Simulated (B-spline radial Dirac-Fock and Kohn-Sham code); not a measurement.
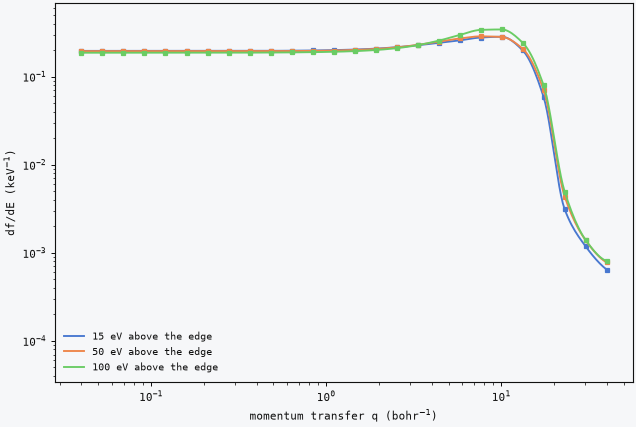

The generalised oscillator strength of one subshell against momentum transfer, at the energies in the key. Species: atomic Bk, N1 (4s) edge at 1748.0 eV. Method: first Born approximation, a Dirac–Hartree–Slater potential with a Latter tail, continuum alone (no white lines) (computed with a radial B-spline solver).

### What is the optical limit 100 eV above the edge?

0.187 keV⁻¹.

### Is there a maximum at finite q at 100 eV above the edge?

Yes, 0.344 keV⁻¹ near q = 10 bohr⁻¹.
